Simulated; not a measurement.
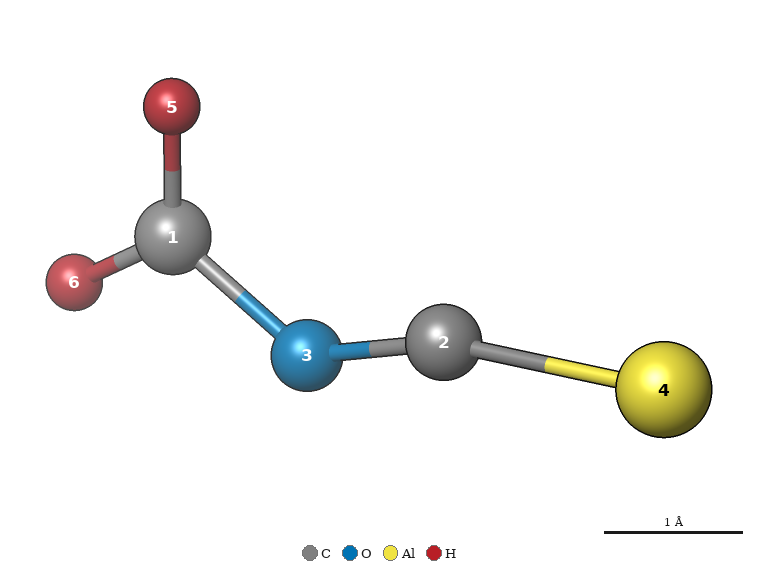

Orthographic view. Atoms fade into the background with distance from the viewer. The species is neutral and a spin doublet. The computed structure is the end point of a PBE0-D4/def2-TZVP optimisation. No frequency run is at hand to confirm it as a minimum.

List all interatomic distances (Å) as a matrix.

```tsv
atom	C1	C2	O3	Al4	H5	H6
C1	0.00					
C2	2.36	0.00				
O3	1.33	1.28	0.00			
Al4	4.27	1.93	3.18	0.00		
H5	1.08	2.67	2.08	4.41	0.00	
H6	1.08	3.25	2.03	5.18	1.92	0.00
```

Run time: the PBE0-D4/def2-TZVP run behind this (6 atoms in its input) took 2.8 min (wall time) on 2 threads of Arm Neoverse N1. The host was shared, and the program was a development build.
